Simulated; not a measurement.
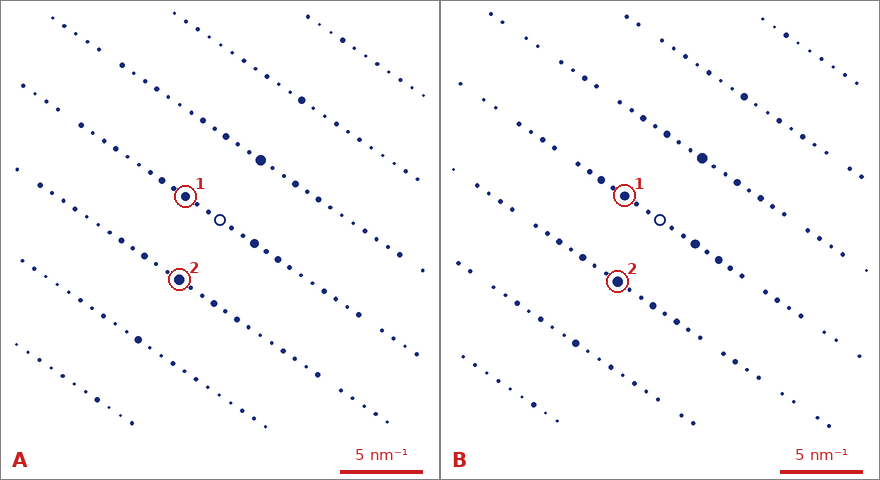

Kinematic electron diffraction patterns (200 kV, B = 0.5 Å², same scale) along [110] of the run's own cell, for the start and the end of one relaxation of NaZn4Sb3 with DFT, PAW plane waves, pbe. k mesh 5×5×5. The start is a generated model structure, and the relaxation ends in the nearest stationary point of its symmetry, not necessarily the ground state. Spot 1 is 0 0 -3 and spot 2 is -1 1 0 in both.

Start structure:

```
Na Zn Sb
1.0
     2.18298    3.78104    0.00000
    -2.18298    3.78104    0.00000
     0.00000   -2.52069   11.46974
Na Zn Sb
1 4 3
Direct
  0.50000 0.50000 0.50000
  0.09206 0.09206 0.27618
  0.90794 0.90794 0.72382
  0.30060 0.30060 0.90180
  0.69940 0.69940 0.09820
  0.22599 0.22599 0.67797
  0.77401 0.77401 0.32203
  0.00000 0.00000 0.00000
```

### Which pattern belongs to the start structure, and which to the relaxed one?

B is the start: its cell gives d(1) = 3.823 Å, d(2) = 2.183 Å and an angle of 90.0°. A is the relaxed structure, with d(1) = 3.879 Å (+1.5 %), d(2) = 2.248 Å (+3.0 %) and 90.0°.

### What did the relaxation do to the structure and the energy?

The volume changed by +7.6 % to 25.46 Å³ an atom; with the mean shift removed, the atoms moved by up to 0.15 Å relative to the cell; the space group stayed R-3m (No. 166); the free energy fell by 31 meV an atom. Relaxed cell: a = 4.496 Å, b = 4.496 Å, c = 11.922 Å, α = 100.87°, β = 100.87°, γ = 60.00°.

The run behind this (8 atoms in its input) took 2.3 min on 2 threads (processor not recorded). Launch command: `dft run input.yaml --threads 2 --pin off --max-ram 3584MiB --backend cpu --events-out ev --progress --plain --runs-dir out`. The program was a development build.
